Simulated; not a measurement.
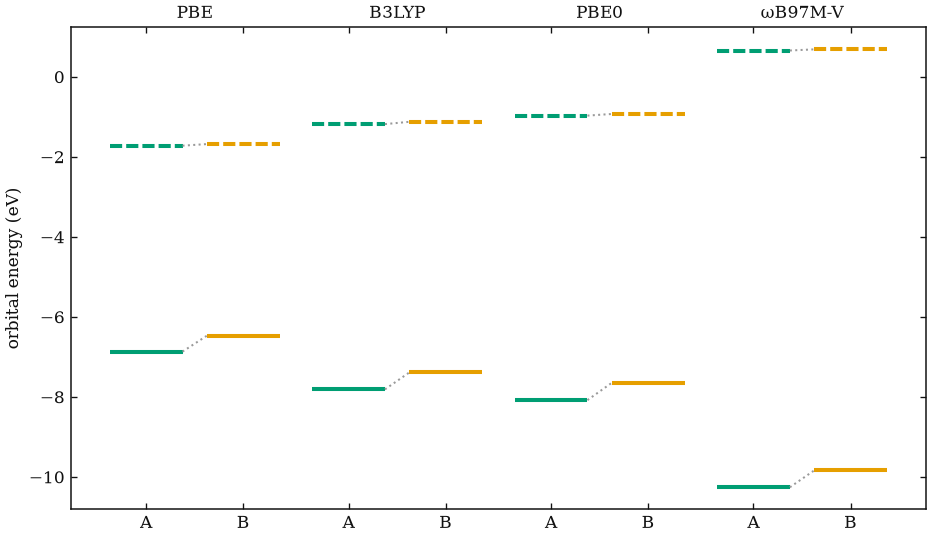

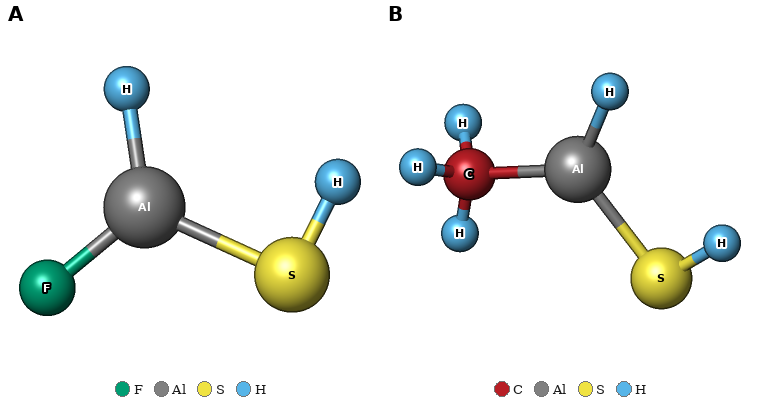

One change: A, AlH₂SF (SMILES [F][AlH][SH]), becomes B, CH₅AlS (SMILES [CH3][AlH][SH]). F on Al is replaced by CH₃. HOMO (solid) and LUMO (dashed) computed in def2-TZVPP at PBE0-D4/def2-TZVP geometries, both minima by their frequencies, gas phase. Empty levels above zero depend strongly on the basis.

**What does the change do to HOMO and LUMO?**

PBE: the HOMO rises by 0.40 eV, the LUMO rises by 0.04 eV, and the separation goes from 5.15 to 4.79 eV. B3LYP: the HOMO rises by 0.42 eV, the LUMO rises by 0.06 eV, and the separation goes from 6.63 to 6.26 eV. PBE0: the HOMO rises by 0.43 eV, the LUMO rises by 0.04 eV, and the separation goes from 7.11 to 6.72 eV. ωB97M-V: the HOMO rises by 0.42 eV, the LUMO rises by 0.03 eV, and the separation goes from 10.92 to 10.52 eV.

**Do the functionals agree on the effect?**

They agree on the direction for both levels; the HOMO shift lies between 0.40 and 0.43 eV and the LUMO shift between 0.03 and 0.06 eV, while the separations themselves differ by up to 5.8 eV between functionals.
